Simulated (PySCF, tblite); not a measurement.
# C2H5P: changes of charge

Aim: compute the changes of charge of C2H5P (`C1CP1`).

Programs: tblite 0.8.0 and PySCF 2.14.0, with routines of our own; each step states its level. All values are computed. Atoms count from 0.

## (1) The system as given

8 atoms, charge 0, multiplicity 1; geometry from: start built from the parent or by distance geometry.

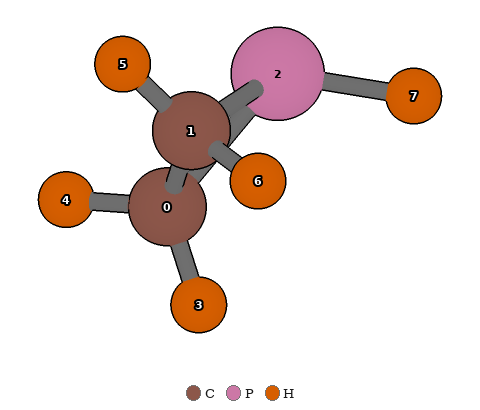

The starting geometry (carbon brown, phosphorus pink, hydrogen orange).

## (2) Relaxing the molecule with GFN2-xTB

Job settings and geometry (Å):

```
{"job": {"kind": "relax", "xc": "GFN2-xTB", "basis": "xTB"}, "charge": 0, "multiplicity": 1}
C     -0.705100    -0.484100     0.011500
C      0.019300     0.827300    -0.106000
P      1.024500    -0.697700    -0.590400
H     -1.010700    -0.789900     1.006300
H     -1.559700    -0.568500    -0.710500
H     -0.166000     1.522500    -0.915400
H      0.337400     1.230900     0.902500
H      2.078500    -1.021700     0.352900
```

Run with:

```
$ OMP_NUM_THREADS=1 python redox_run.py task.json out
```

This one command runs all jobs of the session in turn.

Log:

```text
step      E/eV     max force
  0    -252.61328    2.314
  1    -252.77583    1.364
  2    -252.91158    1.293
  3    -253.00473    1.198
  4    -253.06926    0.961
  5    -253.13119    0.697
  6    -253.17022    0.543
  7    -253.18998    0.520
  8    -253.21091    0.406
  9    -253.22530    0.428
 10    -253.24012    0.294
 11    -253.24790    0.230
 12    -253.25133    0.140
 13    -253.25296    0.121
 14    -253.25412    0.094
 15    -253.25518    0.090
 16    -253.25578    0.056
 17    -253.25602    0.041
 18    -253.25616    0.033
 19    -253.25631    0.039
 20    -253.25648    0.044
 21    -253.25662    0.038
 22    -253.25669    0.020
 23    -253.25672    0.013
 24    -253.25673    0.010
 25    -253.25675    0.010
 26    -253.25676    0.009
```

The steps of the relaxation:

| step | energy from step 0 (eV) | largest force (eV/Å) |
| --- | --- | --- |
| 0 | 0.0000 | 2.3143 |
| 1 | -0.1626 | 1.3645 |
| 2 | -0.2983 | 1.2932 |
| 3 | -0.3914 | 1.1983 |
| 4 | -0.4560 | 0.9606 |
| 5 | -0.5179 | 0.6969 |
| 6 | -0.5569 | 0.5426 |
| 7 | -0.5767 | 0.5199 |
| 8 | -0.5976 | 0.4060 |
| 9 | -0.6120 | 0.4278 |
| 10 | -0.6268 | 0.2944 |
| 11 | -0.6346 | 0.2300 |
| 12 | -0.6380 | 0.1401 |
| 13 | -0.6397 | 0.1211 |
| 14 | -0.6408 | 0.0935 |
| 15 | -0.6419 | 0.0902 |
| 16 | -0.6425 | 0.0558 |
| 17 | -0.6427 | 0.0412 |
| 18 | -0.6429 | 0.0330 |
| 19 | -0.6430 | 0.0392 |
| 20 | -0.6432 | 0.0445 |
| 21 | -0.6433 | 0.0378 |
| 22 | -0.6434 | 0.0195 |
| 23 | -0.6434 | 0.0134 |
| 24 | -0.6435 | 0.0102 |
| 25 | -0.6435 | 0.0102 |
| 26 | -0.6435 | 0.0095 |

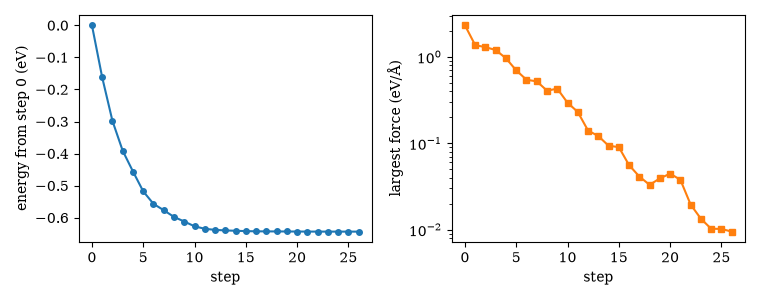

Energy and force, step by step.

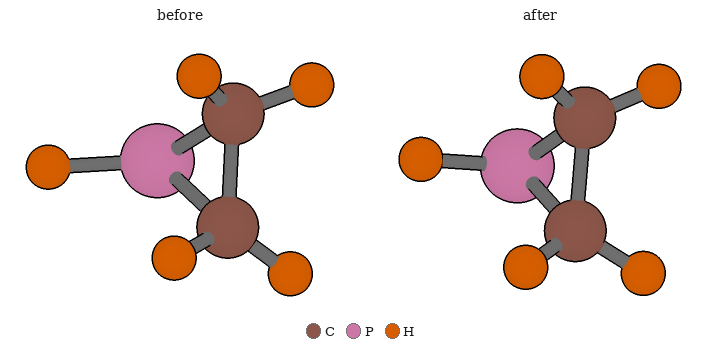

Before and after, at one scale.

Distances of close pairs at the start and the end, largest changes first:

| bond | before (Å) | after (Å) | change (Å) |
| --- | --- | --- | --- |
| C1–H6 | 1.132 | 1.081 | -0.051 |
| P2–H7 | 1.451 | 1.402 | -0.049 |
| C1–P2 | 1.890 | 1.846 | -0.044 |
| C0–H4 | 1.122 | 1.082 | -0.040 |
| C0–H3 | 1.085 | 1.081 | -0.004 |
| C0–C1 | 1.503 | 1.500 | -0.003 |
| C0–P2 | 1.844 | 1.846 | +0.002 |
| C1–H5 | 1.083 | 1.082 | -0.001 |

The end geometry stands in the next job.

## (3) Vibrational analysis with GFN2-xTB

Job settings and geometry (Å):

```
{"job": {"kind": "ir", "xc": "GFN2-xTB", "basis": "xTB"}, "charge": 0, "multiplicity": 1}
C     -0.663208    -0.475309     0.001691
C      0.105417     0.809205    -0.095760
P      1.024307    -0.663912    -0.722374
H     -0.846482    -0.895304     0.980648
H     -1.489215    -0.608100    -0.685030
H     -0.216525     1.520180    -0.845534
H      0.452869     1.273054     0.816686
H      1.650951    -0.940989     0.500542
```

Log:

```text
mode    cm-1     km/mol
  1     619.4      0.01
  2     688.2      2.01
  3     725.2      9.18
  4     788.2      0.95
  5     805.1      0.31
  6     888.3      2.79
  7     973.8     15.75
  8    1012.3      6.16
  9    1012.4      6.50
 10    1143.0      0.86
 11    1143.2     11.04
 12    1404.3      0.00
 13    1433.6      2.12
 14    2238.7    201.66
 15    3050.4      7.24
 16    3052.5      0.81
 17    3060.7      2.60
 18    3076.9     25.47
ZPE 162.191  H(298)-E 174.082  G(298)-E 95.401 kJ/mol  S 263.90 J/(mol K)
```

Which atoms move in the most intense modes:

| cm⁻¹ | km/mol | atoms |
| --- | --- | --- |
| 725 | 9.2 | C1 34 %, C0 34 %, P2 11 % |
| 974 | 15.8 | H7 33 %, H6 25 %, H3 25 % |
| 1012 | 6.2 | H5 52 %, C1 15 %, H7 14 %, H6 14 % |
| 1012 | 6.5 | H4 51 %, C0 16 %, H3 14 %, H7 12 % |
| 1143 | 11.0 | C1 37 %, C0 36 % |
| 2239 | 201.7 | H7 97 % |
| 3050 | 7.2 | H4 52 %, H5 37 % |
| 3077 | 25.5 | H3 30 %, H6 29 %, H5 16 %, H4 15 % |

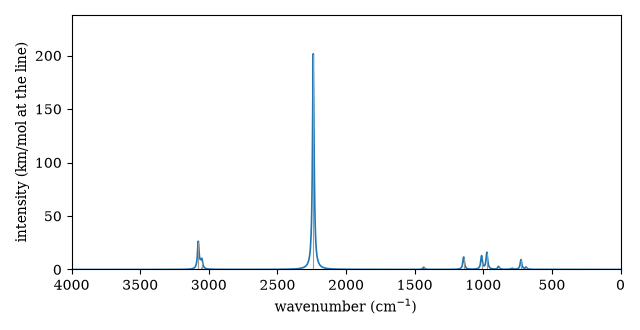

The infrared spectrum from these modes, unscaled. Lines are broadened to a width of 14 cm⁻¹ (Lorentzian).

## (4) Geometry optimisation at PBE0-D3(BJ)/def2-SVP

The job, as its differences from that of step 3:

```diff
@@ -1,2 +1,2 @@
-{"job": {"kind": "ir", "xc": "GFN2-xTB", "basis": "xTB"}, "charge": 0, "multiplicity": 1}
+{"job": {"xc": "PBE0", "basis": "def2-SVP", "d3": "d3bj", "grid": 1, "kind": "geom"}, "charge": 0, "multiplicity": 1}
 C     -0.663208    -0.475309     0.001691
```

Log:

```text
step   0  E = -420.15408585  max force = 0.013953
step   1  E = -420.15509084  max force = 0.002266
step   2  E = -420.15511545  max force = 0.000210
step   3  E = -420.15511551  max force = 0.000026
optimisation converged
```

Wall time 5.4 s (1 thread of Arm Neoverse V1, shared host).

Relaxation path:

| step | energy from step 0 (eV) | largest force component (eV/Å) |
| --- | --- | --- |
| 0 | 0.0000 | 0.7175 |
| 1 | -0.0273 | 0.1165 |
| 2 | -0.0280 | 0.0108 |
| 3 | -0.0280 | 0.0013 |

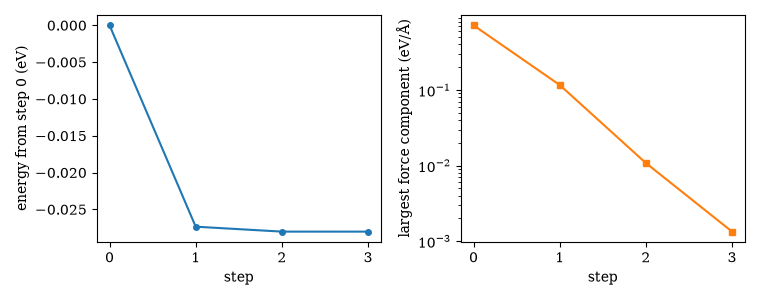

Energy and largest force along the relaxation.

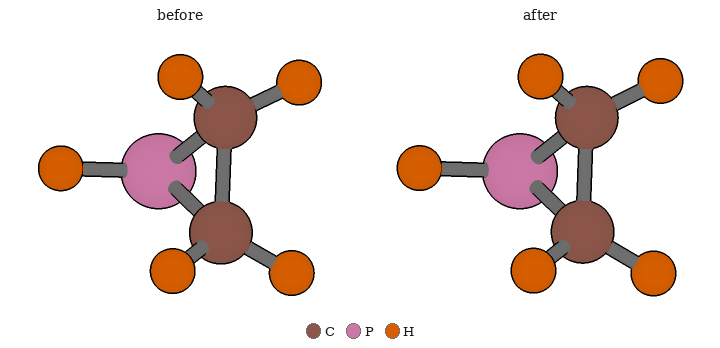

Before and after, at one scale.

Distances of close pairs at the start and the end, largest changes first:

| bond | before (Å) | after (Å) | change (Å) |
| --- | --- | --- | --- |
| P2–H7 | 1.402 | 1.430 | +0.029 |
| C1–P2 | 1.846 | 1.863 | +0.018 |
| C0–P2 | 1.846 | 1.863 | +0.017 |
| C0–H3 | 1.081 | 1.093 | +0.013 |
| C1–H6 | 1.081 | 1.093 | +0.013 |
| C1–H5 | 1.082 | 1.095 | +0.012 |
| C0–H4 | 1.082 | 1.095 | +0.012 |
| C0–C1 | 1.500 | 1.488 | -0.012 |

The next job starts from the end point, and lists it.

| at the end point | value |
| --- | --- |
| point group (found at 0.08 Å tolerance) | Cs |
| rotational constants (GHz, main isotopes) | 20.184, 9.751, 7.635 |
| dipole moment (D) | 1.25 |

## (5) Harmonic vibrations (C2H5P): PBE0-D3(BJ)/def2-SVP

Job settings and geometry (Å):

```
{"job": {"xc": "PBE0", "basis": "def2-SVP", "d3": "d3bj", "grid": 2, "kind": "hessian"}, "charge": 0, "multiplicity": 1}
C     -0.668214    -0.465683     0.004964
C      0.089704     0.811613    -0.090646
P      1.029120    -0.661506    -0.738697
H     -0.844641    -0.895411     0.994875
H     -1.496178    -0.622941    -0.693747
H     -0.217056     1.532765    -0.855012
H      0.445314     1.277997     0.832232
H      1.687202    -0.959262     0.495866
```

Log:

```text
coarse grid: 6896 points
cycle   1  E = -420.0918182690  dE =  1.755e-01  |g| = 2.209e-01  |ddm| = 2.796e+00
cycle   2  E = -420.0825250620  dE =  9.293e-03  |g| = 2.875e-01  |ddm| = 5.038e-01
cycle   3  E = -420.1056248138  dE = -2.310e-02  |g| = 3.203e-02  |ddm| = 3.236e-01
cycle   4  E = -420.1059578075  dE = -3.330e-04  |g| = 9.873e-03  |ddm| = 7.972e-02
cycle   5  E = -420.1059913779  dE = -3.357e-05  |g| = 2.077e-03  |ddm| = 2.187e-02
cycle   6  E = -420.1059925850  dE = -1.207e-06  |g| = 2.338e-04  |ddm| = 3.369e-03
final grid: 61208 points
cycle   7  E = -420.1551087839  dE = -8.374e-06  |g| = 6.153e-03  |ddm| = 1.918e-02
cycle   8  E = -420.1550947564  dE =  1.403e-05  |g| = 9.220e-03  |ddm| = 1.561e-02
cycle   9  E = -420.1551192376  dE = -2.448e-05  |g| = 3.007e-04  |ddm| = 1.045e-02
cycle  10  E = -420.1551192761  dE = -3.851e-08  |g| = 4.294e-05  |ddm| = 7.263e-04
cycle  11  E = -420.1551192767  dE = -6.303e-10  |g| = 1.508e-05  |ddm| = 9.605e-05
cycle  12  E = -420.1551192768  dE = -7.617e-11  |g| = 2.176e-06  |ddm| = 2.500e-05
converged SCF energy = -420.1551192768

mode    cm-1
  1     587.5
  2     646.6
  3     685.3
  4     781.9
  5     803.7
  6     929.0
  7     989.9
  8    1022.6
  9    1027.8
 10    1126.9
 11    1193.0
 12    1419.4
 13    1453.0
 14    2387.2
 15    3149.5
 16    3153.3
 17    3243.5
 18    3254.4
ZPE 166.606  H(298)-E 178.594  G(298)-E 99.719 kJ/mol  S 264.55 J/(mol K)
```

It took 36 s on 1 thread of Arm Neoverse V1, shared host; peak memory 1.1 GiB.

Zero-point energy 166.61 kJ/mol (xTB gave 162.19).

## (6) Single point (C2H5P): wB97X-D3(BJ)/ma-def2-TZVP

Geometry: PBE0-D3(BJ)/def2-SVP.

The job, as its differences from that of step 5:

```diff
@@ -1,2 +1,2 @@
-{"job": {"xc": "PBE0", "basis": "def2-SVP", "d3": "d3bj", "grid": 2, "kind": "hessian"}, "charge": 0, "multiplicity": 1}
+{"job": {"kind": "sp", "xc": "wB97X", "basis": "ma-def2-TZVP", "d3": "d3bj", "grid": 2}, "charge": 0, "multiplicity": 1}
 C     -0.668214    -0.465683     0.004964
```

Log:

```text
coarse grid: 6896 points
cycle   1  E = -420.6389013998  dE =  2.843e-01  |g| = 1.681e-01  |ddm| = 1.905e+00
cycle   2  E = -420.6485636103  dE = -9.662e-03  |g| = 4.525e-02  |ddm| = 2.112e-01
cycle   3  E = -420.6491913296  dE = -6.277e-04  |g| = 1.701e-02  |ddm| = 8.071e-02
cycle   4  E = -420.6492998762  dE = -1.085e-04  |g| = 9.959e-03  |ddm| = 2.623e-02
cycle   5  E = -420.6493283282  dE = -2.845e-05  |g| = 1.643e-03  |ddm| = 1.347e-02
cycle   6  E = -420.6493307818  dE = -2.454e-06  |g| = 7.394e-04  |ddm| = 6.139e-03
final grid: 61208 points
cycle   7  E = -420.6444280483  dE = -2.172e-05  |g| = 2.576e-03  |ddm| = 2.831e-02
cycle   8  E = -420.6444286522  dE = -6.039e-07  |g| = 2.344e-03  |ddm| = 4.193e-03
cycle   9  E = -420.6444299760  dE = -1.324e-06  |g| = 1.664e-04  |ddm| = 1.641e-03
cycle  10  E = -420.6444300001  dE = -2.405e-08  |g| = 6.079e-05  |ddm| = 6.437e-04
cycle  11  E = -420.6444300032  dE = -3.089e-09  |g| = 2.409e-05  |ddm| = 2.034e-04
converged SCF energy = -420.6444300032
```

It took 3.2 s on 1 thread of Arm Neoverse V1, shared host; peak memory 0.56 GiB.

## (7) Single point (C₂H₅P+ (doublet)): wB97X-D3(BJ)/ma-def2-TZVP

Geometry: PBE0-D3(BJ)/def2-SVP, that of another charge or spin state.

The job, as its differences from that of step 6:

```diff
@@ -1,2 +1,2 @@
-{"job": {"kind": "sp", "xc": "wB97X", "basis": "ma-def2-TZVP", "d3": "d3bj", "grid": 2}, "charge": 0, "multiplicity": 1}
+{"job": {"kind": "sp", "xc": "wB97X", "basis": "ma-def2-TZVP", "d3": "d3bj", "grid": 2}, "charge": 1, "multiplicity": 2}
 C     -0.668214    -0.465683     0.004964
```

Log:

```text
final grid: 61208 points
cycle   1  E = -420.2796587752  dE = -6.219e-11  |g| = 4.830e-06  |ddm| = 1.074e-05
converged SCF energy = -420.2796587752
```

It took 16 s on 1 thread of Arm Neoverse V1, shared host; peak memory 0.59 GiB.

## (8) Relaxing the molecule with GFN2-xTB

This step treats C₂H₅P+ (doublet), labelled `C1C[PH+]1` (the label fixes atoms and charge, not where charge and spin sit).

Job settings and geometry (Å):

```
{"job": {"kind": "relax", "xc": "GFN2-xTB", "basis": "xTB"}, "charge": 1, "multiplicity": 2}
C     -0.652000    -0.471800    -0.000300
C      0.079000     0.820300    -0.113700
P      1.046600    -0.669100    -0.735500
H     -0.847100    -0.880800     0.974300
H     -1.499400    -0.626800    -0.682400
H     -0.228100     1.531000    -0.863800
H      0.445700     1.283800     0.821200
H      1.698600    -0.950200     0.500900
```

Log:

```text
step      E/eV     max force
  0    -239.23391    1.398
  1    -239.31499    1.414
  2    -238.57585    6.566
  3    -239.44320    1.353
  4    -239.46308    0.558
  5    -239.47291    0.355
  6    -239.47804    0.130
  7    -239.47918    0.113
  8    -239.47989    0.093
  9    -239.48051    0.083
 10    -239.48082    0.056
 11    -239.48095    0.029
 12    -239.48102    0.035
 13    -239.48109    0.037
 14    -239.48115    0.026
 15    -239.48119    0.016
 16    -239.48121    0.014
 17    -239.48123    0.014
 18    -239.48124    0.015
 19    -239.48127    0.019
 20    -239.48134    0.030
 21    -239.48154    0.056
 22    -239.48211    0.193
 23    -239.48300    0.146
 24    -239.48862    0.214
 25    -239.45675    0.850
 26    -239.49283    0.220
 27    -239.49556    0.140
 28    -239.49881    0.121
 29    -239.50210    0.247
 30    -239.50436    0.139
 31    -239.50633    0.112
 32    -239.50721    0.105
 33    -239.50969    0.099
 34    -239.51071    0.074
 35    -239.51106    0.037
 36    -239.51114    0.028
 37    -239.51126    0.024
 38    -239.51135    0.027
 39    -239.51141    0.027
 40    -239.51145    0.022
 41    -239.51151    0.015
 42    -239.51158    0.017
 43    -239.51164    0.013
 44    -239.51165    0.006
```

Along the way: (not every step is listed) (the energy doesn't fall at every step)

| step | energy from step 0 (eV) | largest force (eV/Å) |
| --- | --- | --- |
| 0 | 0.0000 | 1.3984 |
| 1 | -0.0811 | 1.4141 |
| 2 | 0.6581 | 6.5655 |
| 3 | -0.2093 | 1.3532 |
| 4 | -0.2292 | 0.5582 |
| 5 | -0.2390 | 0.3547 |
| 6 | -0.2441 | 0.1299 |
| 7 | -0.2453 | 0.1127 |
| 8 | -0.2460 | 0.0934 |
| 11 | -0.2470 | 0.0288 |
| 14 | -0.2472 | 0.0258 |
| 17 | -0.2473 | 0.0142 |
| 20 | -0.2474 | 0.0297 |
| 23 | -0.2491 | 0.1462 |
| 26 | -0.2589 | 0.2199 |
| 29 | -0.2682 | 0.2465 |
| 32 | -0.2733 | 0.1054 |
| 35 | -0.2771 | 0.0370 |
| 38 | -0.2774 | 0.0266 |
| 39 | -0.2775 | 0.0266 |
| 40 | -0.2775 | 0.0222 |
| 41 | -0.2776 | 0.0152 |
| 42 | -0.2777 | 0.0175 |
| 43 | -0.2777 | 0.0125 |
| 44 | -0.2777 | 0.0062 |

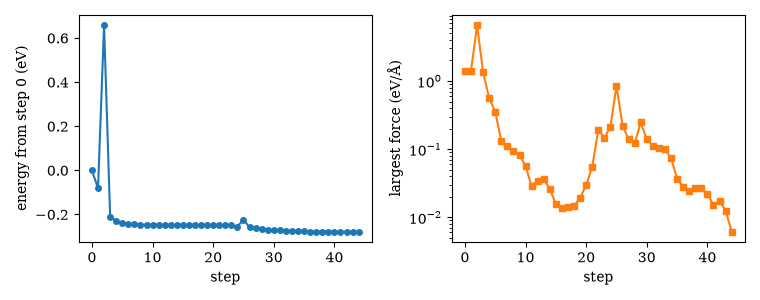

Energy and force, step by step.

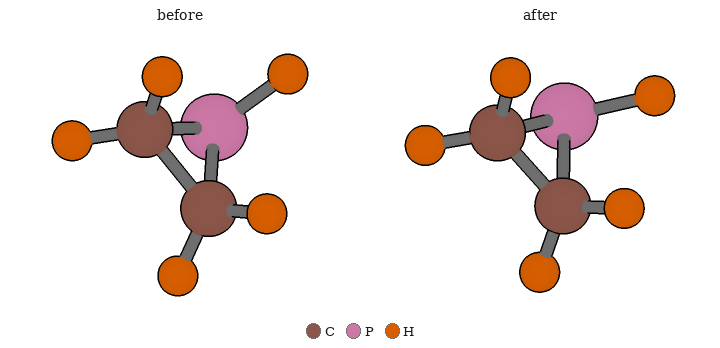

Before and after, at one scale.

Close pairs (by a distance rule), those that changed most:

| bond | before (Å) | after (Å) | change (Å) |
| --- | --- | --- | --- |
| C0–P2 | 1.861 | 1.983 | +0.122 |
| C0–C1 | 1.489 | 1.438 | -0.050 |
| C1–P2 | 1.882 | 1.932 | +0.050 |
| C1–H6 | 1.106 | 1.086 | -0.020 |
| C0–H4 | 1.099 | 1.086 | -0.013 |
| P2–H7 | 1.426 | 1.413 | -0.013 |
| C1–H5 | 1.078 | 1.086 | +0.008 |
| C0–H3 | 1.075 | 1.083 | +0.008 |

The final coordinates are the input of the step that follows.

## (9) Harmonic vibrations with GFN2-xTB

Job settings and geometry (Å):

```
{"job": {"kind": "ir", "xc": "GFN2-xTB", "basis": "xTB"}, "charge": 1, "multiplicity": 2}
C     -0.643606    -0.403680     0.053335
C      0.004376     0.872509    -0.089599
P      1.176415    -0.526562    -0.723996
H     -0.770977    -0.851059     1.030984
H     -1.376837    -0.713246    -0.685502
H     -0.277594     1.533181    -0.904008
H      0.411868     1.378417     0.781277
H      1.519721    -1.253165     0.438214
```

Log:

```text
mode    cm-1     km/mol
  1     332.3     18.50
  2     369.0      7.18
  3     501.8     11.64
  4     670.1      3.59
  5     790.0     18.47
  6     800.6     11.75
  7     869.2     11.76
  8     963.7     14.48
  9     997.4      6.27
 10    1115.7      0.24
 11    1215.7      2.36
 12    1344.8     23.07
 13    1423.9      0.56
 14    2189.8      8.51
 15    3011.3     62.15
 16    3022.0     49.91
 17    3040.1     25.55
 18    3072.1     19.45
ZPE 153.896  H(298)-E 167.555  G(298)-E 84.147 kJ/mol  S 279.75 J/(mol K)
```

The strongest bands and the atoms that carry them (share of the mass-weighted mode):

| cm⁻¹ | km/mol | atoms |
| --- | --- | --- |
| 332 | 18.5 | H7 42 %, C0 30 %, P2 19 % |
| 790 | 18.5 | H7 77 % |
| 964 | 14.5 | H3 45 %, H4 35 %, C0 13 % |
| 1345 | 23.1 | H5 26 %, H6 25 %, H3 21 %, H4 20 % |
| 3011 | 62.1 | H6 68 %, H5 27 % |
| 3022 | 49.9 | H4 83 % |
| 3040 | 25.6 | H5 60 %, H6 22 % |
| 3072 | 19.4 | H3 78 % |

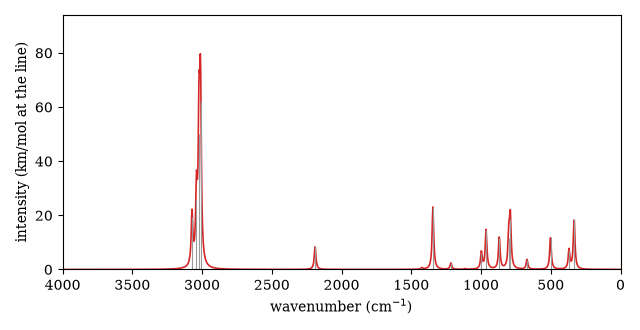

The infrared spectrum from these modes, unscaled. Lines are broadened to a width of 14 cm⁻¹ (Lorentzian).

## (10) Optimising the geometry at PBE0-D3(BJ)/def2-SVP

This step treats C2H5P+ (doublet), labelled `C1C[PH+]1` (the label fixes atoms and charge, not where charge and spin sit).

The job, as its differences from that of step 9:

```diff
@@ -1,2 +1,2 @@
-{"job": {"kind": "ir", "xc": "GFN2-xTB", "basis": "xTB"}, "charge": 1, "multiplicity": 2}
+{"job": {"xc": "PBE0", "basis": "def2-SVP", "d3": "d3bj", "grid": 1, "kind": "geom"}, "charge": 1, "multiplicity": 2}
 C     -0.643606    -0.403680     0.053335
```

Log:

```text
step   0  E = -419.80896142  max force = 0.024854
step   1  E = -419.81364890  max force = 0.011685
step   2  E = -419.81396587  max force = 0.001317
step   3  E = -419.81403069  max force = 0.000669
step   4  E = -419.81406674  max force = 0.001618
step   5  E = -419.81408138  max force = 0.000380
optimisation converged
```

Wall time 14 s (1 thread of Arm Neoverse V1, shared host).

Step by step:

| step | energy from step 0 (eV) | largest force component (eV/Å) |
| --- | --- | --- |
| 0 | 0.0000 | 1.2780 |
| 1 | -0.1276 | 0.6009 |
| 2 | -0.1362 | 0.0677 |
| 3 | -0.1379 | 0.0344 |
| 4 | -0.1389 | 0.0832 |
| 5 | -0.1393 | 0.0195 |

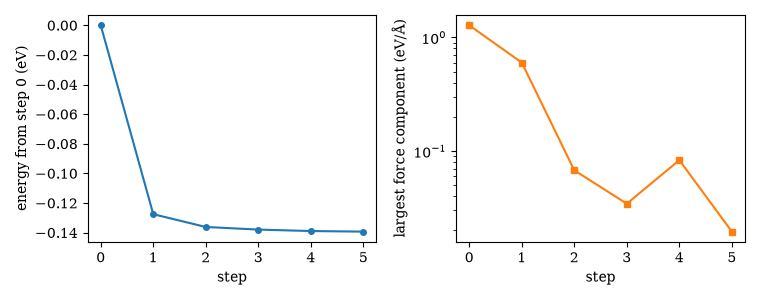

Energy and force, step by step.

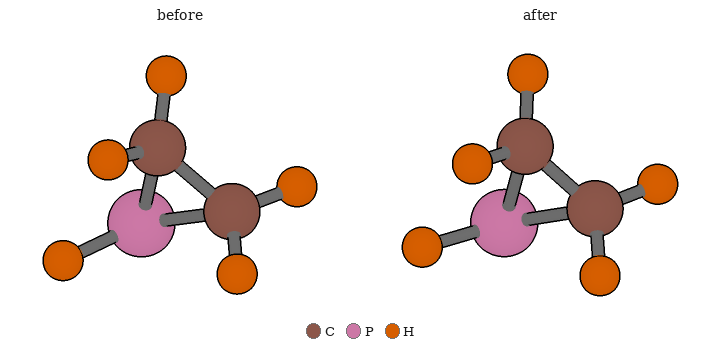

Before and after, at one scale.

Close pairs (by a distance rule), those that changed most:

| bond | before (Å) | after (Å) | change (Å) |
| --- | --- | --- | --- |
| C0–P2 | 1.983 | 2.145 | +0.162 |
| C1–P2 | 1.932 | 1.981 | +0.049 |
| C0–C1 | 1.438 | 1.403 | -0.035 |
| P2–H7 | 1.413 | 1.431 | +0.018 |
| C1–H6 | 1.086 | 1.100 | +0.013 |
| C0–H4 | 1.086 | 1.099 | +0.013 |
| C0–H3 | 1.083 | 1.095 | +0.012 |
| C1–H5 | 1.086 | 1.098 | +0.012 |

The next job starts from the end point, and lists it.

| at the end point | value |
| --- | --- |
| point group (found at 0.08 Å tolerance) | C1 |
| rotational constants (GHz, main isotopes) | 21.517, 8.074, 6.608 |
| ⟨S²⟩ | 0.755 |

(Continued in part 2 of 2.)
